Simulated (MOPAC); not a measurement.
# Geometry relaxation, with input and output: C$_{4}$H$_{8}$OSi (part 1 of 3)

- system: C$_{4}$H$_{8}$OSi, multiplicity 3, SMILES C=C(O)C=C[SiH3]
- method: AM1, unrestricted (MOPAC 23.2.5)

The geometry was optimised with AM1.

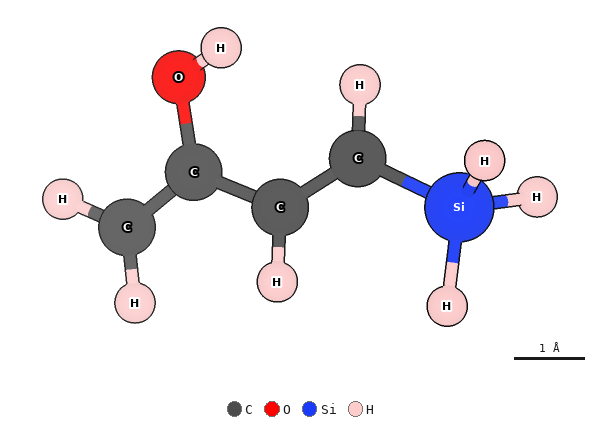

The structure as given in the input (ball-and-stick view, seen at a tilt).

**Input file (mol.mop)**
```
AM1 CYCLES=200 GNORM=0.1 UHF TRIPLET AUX(PRECISION=6) THREADS=1
C4H8OSi optimise

C      0.000000 +1     0.000000 +1     0.000000 +1
C      1.345242 +1     0.000000 +1     0.000000 +1
O      1.978789 +1     1.231650 +1     0.000000 +1
C      2.144425 +1    -1.221689 +1    -0.033776 +1
C      3.427318 +1    -1.300866 +1    -0.389830 +1
Si     4.309877 +1    -2.825810 +1    -0.414686 +1
H     -0.577307 +1     0.931397 +1     0.019938 +1
H     -0.570728 +1    -0.933554 +1    -0.039402 +1
H      2.896968 +1     1.094413 +1     0.271325 +1
H      1.580087 +1    -2.128712 +1     0.255826 +1
H      3.970664 +1    -0.392380 +1    -0.701353 +1
H      3.446025 +1    -3.946439 +1    -0.042663 +1
H      4.852893 +1    -3.086216 +1    -1.748886 +1
H      5.434253 +1    -2.781917 +1     0.521927 +1
```

Run as:
```bash
mopac mol.mop
```

**What the program printed**
```
MOPAC v23.2.5
AM1 CALCULATION RESULTS

 *  AM1        - The AM1 Hamiltonian to be used
 *  TRIPLET    - SPIN STATE DEFINED AS A TRIPLET
 *  UHF        - UNRESTRICTED HARTREE-FOCK CALCULATION
 *  THREADS=1  - MULTI-THREADING NOT USED
 *  CYCLES=    - DO A MAXIMUM OF 200 STEPS
 *  GNORM      - EXIT WHEN GRADIENT NORM DROPS BELOW 0.100
 *  AUX        - OUTPUT AUXILIARY INFORMATION
AM1 CYCLES=200 GNORM=0.1 UHF TRIPLET AUX(PRECISION=6) THREADS=1
 C4H8OSi optimise

   ATOM   CHEMICAL          X               Y               Z
  NUMBER   SYMBOL      (ANGSTROMS)     (ANGSTROMS)     (ANGSTROMS)

     1       C          0.00000000  *   0.00000000  *   0.00000000  *
     2       C          1.34524200  *   0.00000000  *   0.00000000  *
     3       O          1.97878900  *   1.23165000  *   0.00000000  *
     4       C          2.14442500  *  -1.22168900  *  -0.03377600  *
     5       C          3.42731800  *  -1.30086600  *  -0.38983000  *
     6      Si          4.30987700  *  -2.82581000  *  -0.41468600  *
     7       H         -0.57730700  *   0.93139700  *   0.01993800  *
     8       H         -0.57072800  *  -0.93355400  *  -0.03940200  *
     9       H          2.89696800  *   1.09441300  *   0.27132500  *
    10       H          1.58008700  *  -2.12871200  *   0.25582600  *
    11       H          3.97066400  *  -0.39238000  *  -0.70135300  *
    12       H          3.44602500  *  -3.94643900  *  -0.04266300  *
    13       H          4.85289300  *  -3.08621600  *  -1.74888600  *
    14       H          5.43425300  *  -2.78191700  *   0.52192700  *

          CARTESIAN COORDINATES

    NO.       ATOM           X           Y           Z

     1         C          0.0000      0.0000      0.0000
     2         C          1.3452      0.0000      0.0000
     3         O          1.9788      1.2316      0.0000
     4         C          2.1444     -1.2217     -0.0338
     5         C          3.4273     -1.3009     -0.3898
     6        Si          4.3099     -2.8258     -0.4147
     7         H         -0.5773      0.9314      0.0199
     8         H         -0.5707     -0.9336     -0.0394
     9         H          2.8970      1.0944      0.2713
    10         H          1.5801     -2.1287      0.2558
    11         H          3.9707     -0.3924     -0.7014
    12         H          3.4460     -3.9464     -0.0427
    13         H          4.8529     -3.0862     -1.7489
    14         H          5.4343     -2.7819      0.5219

           Empirical Formula: C4 H8 O Si  =    14 atoms

      MOLECULAR POINT GROUP   :   C1

 TRIPLET STATE CALCULATION

          UHF CALCULATION, NO. OF ALPHA ELECTRONS =   18
                           NO. OF BETA  ELECTRONS =   16

          Geometry optimization using EF

          DIAGONAL MATRIX USED AS START HESSIAN
```

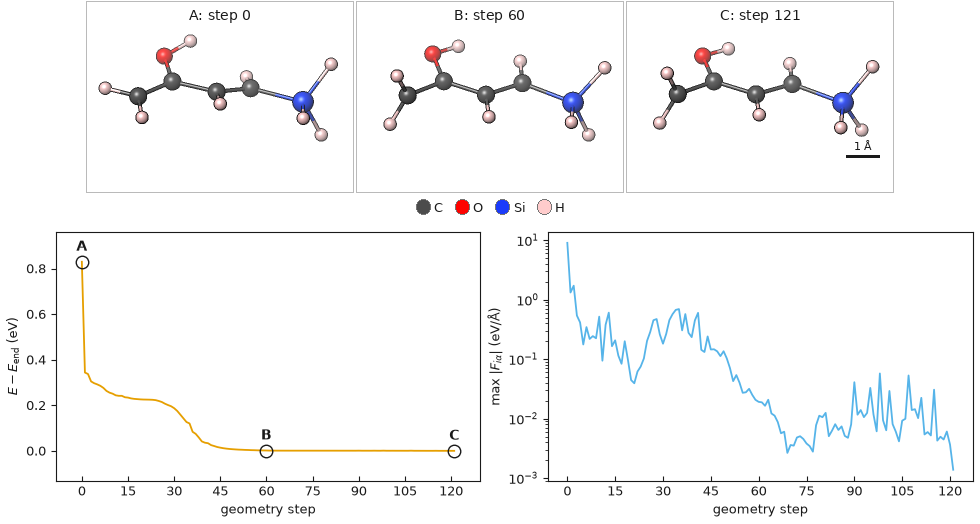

Frames of the relaxation (ball-and-stick view, seen at a tilt) above the curves, on which the letters mark them (steps are counted from 0).

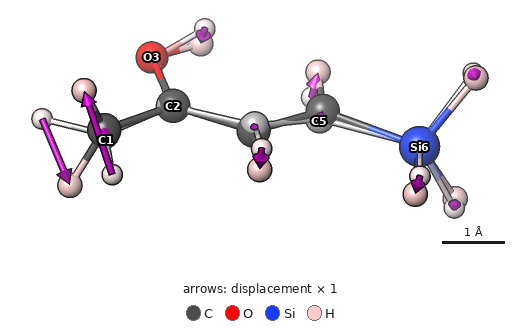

Start (faint) and end (solid) with the displacements as pink arrows, at true length (ball-and-stick view, seen at a tilt). The two geometries are laid on each other by the best rigid fit. The atom that moves furthest after the best rigid fit is H8 (1.45 Å). Largest moves by element: H 1.45 Å, C 0.14 Å, O 0.07 Å, Si 0.03 Å. Among the contacts that change: C1–C2 1.345 → 1.445 Å, C2–C4 1.460 → 1.403 Å, C4–C5 1.334 → 1.372 Å, C2–O3 1.385 → 1.366 Å. Among the angles that change: O3–C2–C4 119.6° → 124.7°, C1–C2–O3 117.2° → 113.3°, H7–C1–H8 116.8° → 120.4°. Over 121 geometry steps the energy falls by 0.830 eV. The largest force component goes from 9.1 to 0.0014 eV/Å. (Atoms are counted from 1 in the order of the input.)

```
 CYCLE:     1 TIME:   0.016 TIME LEFT:  2.00D  GRAD.:   284.363 HEAT:  21.61035
 CYCLE:     2 TIME:   0.008 TIME LEFT:  2.00D  GRAD.:    54.490 HEAT:  10.40110
 CYCLE:     3 TIME:   0.012 TIME LEFT:  2.00D  GRAD.:    62.667 HEAT:  10.25035
 CYCLE:     4 TIME:   0.008 TIME LEFT:  2.00D  GRAD.:    27.333 HEAT:  9.501924
 CYCLE:     5 TIME:   0.008 TIME LEFT:  2.00D  GRAD.:    16.766 HEAT:  9.320970
 CYCLE:     6 TIME:   0.008 TIME LEFT:  2.00D  GRAD.:    11.634 HEAT:  9.203247
 CYCLE:     7 TIME:   0.004 TIME LEFT:  2.00D  GRAD.:    14.920 HEAT:  9.058343
 CYCLE:     8 TIME:   0.004 TIME LEFT:  2.00D  GRAD.:    13.359 HEAT:  8.847233
 CYCLE:     9 TIME:   0.008 TIME LEFT:  2.00D  GRAD.:    10.844 HEAT:  8.543118
 CYCLE:    10 TIME:   0.004 TIME LEFT:  2.00D  GRAD.:    11.429 HEAT:  8.365577
[... 102 lines of further cycles ...]
 CYCLE:   113 TIME:   0.004 TIME LEFT:  2.00D  GRAD.:     0.361 HEAT:  2.481666
 CYCLE:   114 TIME:   0.004 TIME LEFT:  2.00D  GRAD.:     0.273 HEAT:  2.481695
 CYCLE:   115 TIME:   0.004 TIME LEFT:  2.00D  GRAD.:     0.234 HEAT:  2.481358
 CYCLE:   116 TIME:   0.012 TIME LEFT:  2.00D  GRAD.:     1.573 HEAT:  2.484957
 CYCLE:   117 TIME:   0.008 TIME LEFT:  2.00D  GRAD.:     0.280 HEAT:  2.480285
 CYCLE:   118 TIME:   0.004 TIME LEFT:  2.00D  GRAD.:     0.354 HEAT:  2.480158
 CYCLE:   119 TIME:   0.008 TIME LEFT:  2.00D  GRAD.:     0.308 HEAT:  2.479911
 CYCLE:   120 TIME:   0.004 TIME LEFT:  2.00D  GRAD.:     0.315 HEAT:  2.479477
 CYCLE:   121 TIME:   0.004 TIME LEFT:  2.00D  GRAD.:     0.198 HEAT:  2.479198
 CYCLE:   122 TIME:   0.004 TIME LEFT:  2.00D  GRAD.:     0.099 HEAT:  2.479084

     GRADIENT =  0.09863 IS LESS THAN CUTOFF =  0.10000

 -------------------------------------------------------------------------------
 AM1 CYCLES=200 GNORM=0.1 UHF TRIPLET AUX(PRECISION=6) THREADS=1
 C4H8OSi optimise

     GEOMETRY OPTIMISED USING EIGENVECTOR FOLLOWING (EF).
     SCF FIELD WAS ACHIEVED

                              AM1 CALCULATION

          FINAL HEAT OF FORMATION =          2.47908 KCAL/MOL =      10.37249 KJ/MOL

          COSMO AREA              =        154.04 SQUARE ANGSTROMS
          COSMO VOLUME            =        146.11 CUBIC ANGSTROMS

          GRADIENT NORM           =          0.09863          =       0.02636 PER ATOM
          IONIZATION POTENTIAL    =          8.466143 EV
          ALPHA SOMO LUMO (EV)    =         -8.466  1.147
          BETA  SOMO LUMO (EV)    =        -10.548 -0.070
          NO. OF ALPHA ELECTRONS  =         18
          NO. OF BETA  ELECTRONS  =         16
          MOLECULAR WEIGHT        =        100.1921         POINT GROUP:  Cs

          MOLECULAR DIMENSIONS (Angstroms)

            Atom       Atom       Distance
            H    14    H     7     6.85714
            H    12    H     9     4.42239
            H     8    H    13     3.94900

          SCF CALCULATIONS        =        134

          WALL-CLOCK TIME         =      0.703 SECONDS
          COMPUTATION TIME        =      0.554 SECONDS

   ATOM   CHEMICAL          X               Y               Z
  NUMBER   SYMBOL      (ANGSTROMS)     (ANGSTROMS)     (ANGSTROMS)

     1       C         -0.04610233  *  -0.02617198  *   0.09461767  *
     2       C          1.39513983  *  -0.01392175  *  -0.01328511  *
     3       O          1.93120983  *   1.24127481  *   0.04196002  *
     4       C          2.13935702  *  -1.19492158  *  -0.15883791  *
     5       C          3.50333628  *  -1.28717451  *  -0.26999274  *
     6      Si          4.29873151  *  -2.83963439  *  -0.44962476  *
     7       H         -0.65616023  *   0.07545865  *  -0.80332175  *
     8       H         -0.51408483  *  -0.06256394  *   1.07869280  *
     9       H          2.89438264  *   1.17051052  *  -0.03684101  *
    10       H          1.53966498  *  -2.12499189  *  -0.18297216  *
    11       H          4.11793866  *  -0.37574256  *  -0.24853844  *
    12       H          3.34266874  *  -3.94610702  *  -0.40306264  *
    13       H          5.01325005  *  -2.90627946  *  -1.72648569  *
    14       H          5.28556670  *  -3.04032460  *   0.61376593  *

                             CARTESIAN COORDINATES

   1    C       -0.046102326    -0.026171979     0.094617669
   2    C        1.395139833    -0.013921753    -0.013285110
   3    O        1.931209827     1.241274814     0.041960023
   4    C        2.139357024    -1.194921577    -0.158837909
   5    C        3.503336282    -1.287174508    -0.269992745
   6   Si        4.298731507    -2.839634389    -0.449624759
   7    H       -0.656160232     0.075458646    -0.803321754
   8    H       -0.514084833    -0.062563939     1.078692804
   9    H        2.894382645     1.170510521    -0.036841014
  10    H        1.539664985    -2.124991885    -0.182972163
  11    H        4.117938660    -0.375742563    -0.248538435
  12    H        3.342668741    -3.946107018    -0.403062640
  13    H        5.013250049    -2.906279462    -1.726485687
  14    H        5.285566704    -3.040324598     0.613765927

           Empirical Formula: C4 H8 O Si  =    14 atoms

      MOLECULAR POINT GROUP   :   Cs

          ALPHA EIGENVALUES
 -39.68990 -34.11844 -30.89153 -24.35701 -21.08122 -18.45683 -16.66505 -16.00824
 -15.65482 -14.01760 -13.80372 -13.50324 -12.93546 -12.07360 -11.91376 -11.01536
 -10.02611  -8.46614   1.14679   1.56598   1.68253   1.84296   2.28015   2.80557
   3.71355   4.00745   4.33434   4.40909   4.66665   5.01524   5.34236   6.17931

           BETA EIGENVALUES
 -39.15214 -33.82924 -29.54522 -23.31601 -20.66880 -18.34882 -16.43696 -15.46547
 -15.22320 -13.84206 -13.36662 -13.18447 -12.51174 -11.88108 -11.76482 -10.54779
  -0.06993   0.68514   1.62996   1.67711   1.80381   2.39171   2.41246   3.52475
   3.92584   4.39594   4.81271   4.89787   5.14412   5.14909   5.69279   6.42757

              NET ATOMIC CHARGES AND DIPOLE CONTRIBUTIONS

  ATOM NO.   TYPE          CHARGE      No. of ELECS.   s-Pop       p-Pop
    1          C          -0.194513        4.1945     1.27321     2.92131
    2          C          -0.011166        4.0112     1.21130     2.79987
    3          O          -0.228798        6.2288     1.85999     4.36881
    4          C          -0.130044        4.1300     1.21108     2.91896
    5          C          -0.494914        4.4949     1.28787     3.20705
    6         Si           0.877181        3.1228     0.81526     2.30756
    7          H           0.133607        0.8664     0.86639
    8          H           0.133633        0.8664     0.86637
    9          H           0.220695        0.7793     0.77930
   10          H           0.136432        0.8636     0.86357
   11          H           0.112738        0.8873     0.88726
   12          H          -0.188370        1.1884     1.18837
   13          H          -0.183065        1.1831     1.18306
   14          H          -0.183417        1.1834     1.18342
 DIPOLE           X         Y         Z       TOTAL
 POINT-CHG.    -0.240    -1.039    -0.062     1.069
 HYBRID         0.235     0.636     0.030     0.678
 SUM           -0.005    -0.404    -0.031     0.405

          ATOMIC ORBITAL ELECTRON POPULATIONS

     Atom    s        px        py        pz
    1  C   1.27321   0.90986   0.99465   1.01679
    2  C   1.21130   0.92412   0.83903   1.03672
    3  O   1.85999   1.24953   1.24858   1.87070
    4  C   1.21108   0.94147   0.96105   1.01644
    5  C   1.28787   0.99238   1.13897   1.07570
    6 Si   0.81526   0.78217   0.71687   0.80852
    7  H   0.86639
    8  H   0.86637
    9  H   0.77930
   10  H   0.86357
   11  H   0.88726
   12  H   1.18837
   13  H   1.18306
   14  H   1.18342

                    (SZ)    =    1.000000
                    (S**2)  =    2.170798

          ATOMIC ORBITAL SPIN POPULATIONS

    Atom   Total    s     px     py     pz
         Atomic
    1  C  1.0777  0.055  0.015  0.961  0.046
    2  C  0.6478  0.032 -0.001  0.018  0.599
    3  O  0.1151  0.005  0.004  0.004  0.102
    4  C -0.4805 -0.029 -0.042 -0.038 -0.372
    5  C  0.7536  0.043  0.049  0.050  0.611
    6 Si -0.1002 -0.020 -0.021 -0.033 -0.026
    7  H -0.0338 -0.034
    8  H -0.0338 -0.034
    9  H -0.0010 -0.001
   10  H  0.0240  0.024
   11  H -0.0400 -0.040
   12  H  0.0064  0.006
   13  H  0.0338  0.034
   14  H  0.0311  0.031

 *                    *
 * JOB ENDED NORMALLY *
 *                    *

 TOTAL JOB TIME:             0.71 SECONDS

 == MOPAC DONE ==
```

**Trajectory as extended XYZ (Å, eV, eV/Å), 34 of the 122 frames kept, from step=0 to step=121**
```
14
Properties=species:S:1:pos:R:3:forces:R:3 step=0 energy=0.93711
C     0.0000    0.0000    0.0000   -7.2396   0.2435  -0.0232
C     1.3452    0.0000    0.0000    9.0545  -0.9221   0.0139
O     1.9788    1.2316    0.0000   -0.8235  -0.9073   0.0311
C     2.1444   -1.2217   -0.0338   -2.8992   1.6793   0.5463
C     3.4273   -1.3009   -0.3898    1.8764  -0.0943  -0.3867
Si    4.3099   -2.8258   -0.4147   -0.0703   0.0610  -0.0025
H    -0.5773    0.9314    0.0199   -0.0032   0.0381   0.0077
H    -0.5707   -0.9336   -0.0394    0.0216  -0.0480   0.0240
H     2.8970    1.0944    0.2713    0.0912  -0.0386  -0.1051
H     1.5801   -2.1287    0.2558   -0.0135   0.0089  -0.1011
H     3.9707   -0.3924   -0.7014   -0.0116  -0.0152  -0.0061
H     3.4460   -3.9464   -0.0427    0.0057  -0.0061   0.0021
H     4.8529   -3.0862   -1.7489    0.0062  -0.0004  -0.0012
H     5.4343   -2.7819    0.5219    0.0054   0.0012   0.0007
14
Properties=species:S:1:pos:R:3:forces:R:3 step=4 energy=0.40420
C    -0.0589    0.0077    0.0000    0.0015  -0.0404   0.0450
C     1.4045   -0.0181    0.0059    0.0130   0.0705   0.0428
O     1.9727    1.2214    0.0015   -0.0950  -0.1052   0.0512
C     2.1324   -1.2069   -0.0286   -0.4144  -0.1758   0.1140
C     3.4526   -1.3011   -0.3851    0.4149  -0.0698  -0.0471
Si    4.3079   -2.8277   -0.4157    0.0296   0.0420   0.0273
H    -0.5849    0.9598    0.0205   -0.0340  -0.0060   0.0032
H    -0.5784   -0.9499   -0.0397   -0.0912   0.0893   0.0181
H     2.9061    1.1162    0.2468    0.0362   0.0964  -0.1273
H     1.5727   -2.1303    0.2326    0.0535   0.1293  -0.1406
H     3.9730   -0.3885   -0.7082    0.0924   0.0374   0.0159
H     3.4457   -3.9456   -0.0423   -0.0267  -0.0331   0.0092
H     4.8529   -3.0867   -1.7491    0.0071  -0.0106  -0.0093
H     5.4338   -2.7820    0.5204    0.0131  -0.0239  -0.0023
14
Properties=species:S:1:pos:R:3:forces:R:3 step=7 energy=0.38365
C    -0.0590    0.0128    0.0144   -0.1932  -0.0244   0.0278
C     1.4050   -0.0234    0.0154   -0.0270  -0.0676  -0.0375
O     1.9611    1.2185    0.0092    0.0213   0.1491   0.0304
C     2.1271   -1.2109   -0.0468    0.2192   0.1576  -0.0159
C     3.4692   -1.2978   -0.3745   -0.2048  -0.0714  -0.0212
Si    4.3101   -2.8310   -0.4109    0.0203   0.0261  -0.0015
H    -0.5902    0.9693    0.0183    0.1329  -0.1716   0.0185
H    -0.5945   -0.9395   -0.0341    0.0165   0.1686   0.0391
H     2.9156    1.1393    0.1721   -0.0551  -0.0434  -0.0954
H     1.5667   -2.1323    0.1739   -0.0742  -0.1402  -0.0575
H     3.9849   -0.3833   -0.6950    0.1168   0.0439   0.0657
H     3.4427   -3.9493   -0.0403   -0.0011   0.0131  -0.0022
H     4.8531   -3.0900   -1.7483   -0.0115  -0.0010   0.0351
H     5.4362   -2.7890    0.5226    0.0399  -0.0389   0.0145
```
